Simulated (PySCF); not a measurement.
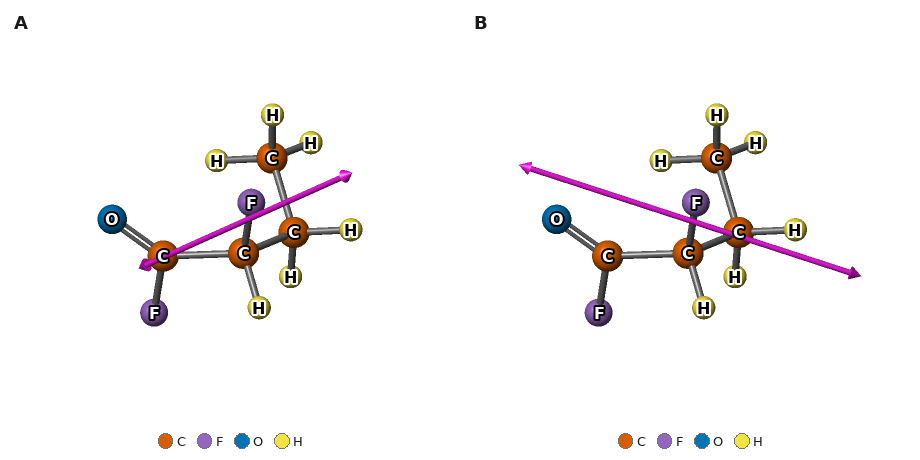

The double arrows show the directions of two transition dipoles from the ground state (lengths mean nothing). The computed structure is the end point of a GFN2-xTB optimisation. No frequency run is at hand to confirm it as a minimum. Properties computed with TDDFT PBE0/def2-SVPD, vertical, gas phase, core orbitals frozen in the response (PySCF 2.14.0).

Question: One belongs to singlet state 5 and one to singlet state 7. Which is which?

Answer: A: state 5, 8.67 eV (143 nm), oscillator strength 0.017, mainly HOMO → LUMO+1 (weight 0.94).
B: state 7, 9.09 eV (136 nm), oscillator strength 0.031, of mixed character, with the largest part HOMO−4 → LUMO (weight 0.48).

Run time: the TDDFT PBE0/def2-SVPD run behind this (13 atoms in its input) took 47 s (wall time) on one thread (processor not recorded).
